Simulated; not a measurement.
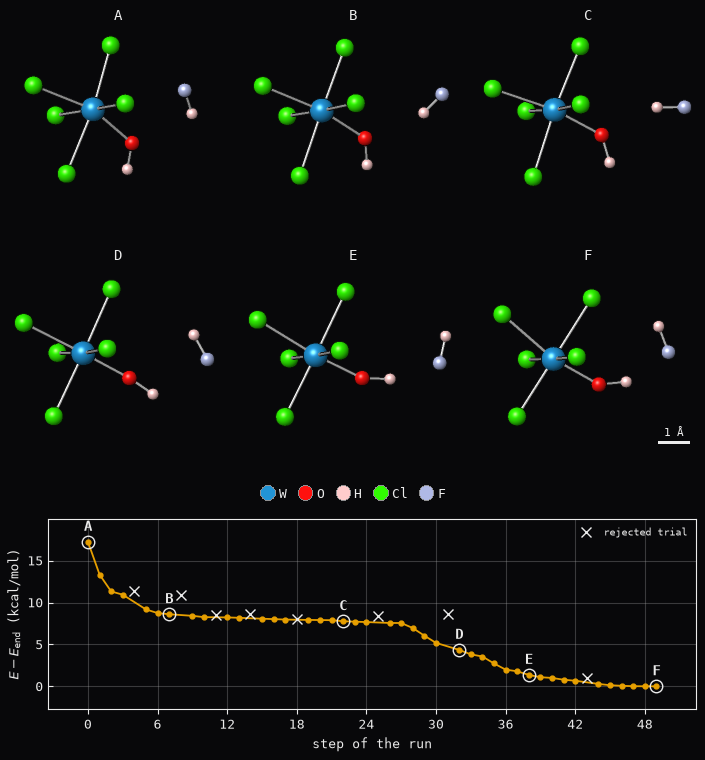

Frames of a relaxation of WH$_{2}$OCl$_{5}$F, marked on the history of the run. Style: ball-and-stick. Shown at a tilt.

The run was meant to prepare an end point of a later path (reaction) calculation, from a guessed geometry; whether the relaxed structure still is that end point isn't judged here.

Computed with RHF/def2-SVP.

Input file:
```yaml
crystal:
  periodic: [false, false, false]
  atoms:
    - { symbol: W, position_ang: [-0.011911, -0.006293, -0.118394] }
    - { symbol: O, position_ang: [-0.155705, 0.033925, 1.768052] }
    - { symbol: H, position_ang: [-0.830495, -0.380246, 2.292384] }
    - { symbol: Cl, position_ang: [2.229196, -0.112705, -0.484236] }
    - { symbol: Cl, position_ang: [-0.098891, 2.2404, -0.469829] }
    - { symbol: Cl, position_ang: [-2.38699, -0.061282, 0.052005] }
    - { symbol: Cl, position_ang: [-0.000478, -2.346123, 0.116446] }
    - { symbol: Cl, position_ang: [-0.444205, -0.381787, -2.356583] }
    - { symbol: F, position_ang: [1.770271, 1.697615, 1.718868] }
    - { symbol: H, position_ang: [1.357108, 1.470096, 2.494688] }
basis:
  gaussian: { orbitals: def2-SVP }
hamiltonian:
  xc: hf
relax:
  f_tol: 0.03
  max_steps: 50
output:
  orbitals: {}
```

Command:
```bash
dft run input.yaml --threads 4 --pin off --max-ram 5120MiB --backend cpu --events-out ev --progress --plain --runs-dir out
```

What happens along the run?

Answer. The energy falls by 17.2 kcal/mol in 41 accepted moves (49 points after the start). The largest force component goes from 1.5 to 0.022 eV/Å. The line search rejected the trial steps at points 4, 8, 11, 14, 18, 25, 31, 43 of the run, counted from 0. H3 moves most after the best rigid fit: 1.40 Å. Largest moves by element: H 1.40 Å, F 1.38 Å, Cl 0.82 Å, O 0.49 Å, W 0.47 Å. Among the contacts that change: W1–F9 3.075 → 4.026 Å, W1–Cl4 2.273 → 2.407 Å, W1–O2 1.892 → 1.790 Å, W1–Cl6 2.382 → 2.288 Å. Bond angles that change, for instance: W1–O2–H3 126.5° → 147.0°, O2–W1–Cl4 103.7° → 83.7°, O2–W1–Cl6 81.6° → 96.5°. Cost: 3 min on 4 threads of Intel(R) Xeon(R) Platinum 8259CL CPU @ 2.50GHz (Skylake/Cascade Lake), with other jobs on the host, peak memory 0.6 GiB. From step 0 to 7: F9 moves most (0.77 Å), energy −8.64 kcal/mol. From step 7 to 22: F9 moves most (0.79 Å), energy −0.84 kcal/mol. From step 22 to 32: H atoms move most (0.55 Å), energy −3.42 kcal/mol. From step 32 to 38: H10 moves most (0.56 Å), energy −2.98 kcal/mol. From step 38 to 49: H10 moves most (0.76 Å), energy −1.36 kcal/mol.

```csv
step,"E − E(0), kcal/mol","largest force component, eV/Å",note
0,0.00,1.4514,
1,-3.90,1.3312,
2,-5.91,1.2867,
3,-6.30,1.9681,
4,-5.87,3.5681,rejected
5,-8.06,0.7521,
6,-8.50,0.2173,
7,-8.64,0.0782,
8,-6.33,2.7880,rejected
9,-8.83,0.0911,
10,-8.98,0.1255,
12,-9.02,0.1017,
14,-8.65,0.8676,rejected
16,-9.22,0.0741,
18,-9.23,0.4550,rejected
20,-9.33,0.1472,
22,-9.47,0.1855,
24,-9.57,0.1083,
26,-9.68,0.0540,
28,-10.28,0.6136,
31,-8.65,2.8418,rejected
33,-13.42,1.0287,
35,-14.51,0.6403,
37,-15.44,0.7047,
39,-16.15,0.0576,
41,-16.45,0.3733,
43,-16.26,1.0587,rejected
45,-17.11,0.1768,
47,-17.22,0.0756,
49,-17.24,0.0222,
```

Limits of the set-up: the start holds two separate molecules, 2.2 Å apart at their closest, whose relative position is a soft coordinate and is computed without a dispersion correction; Hartree-Fock leaves out electron correlation.
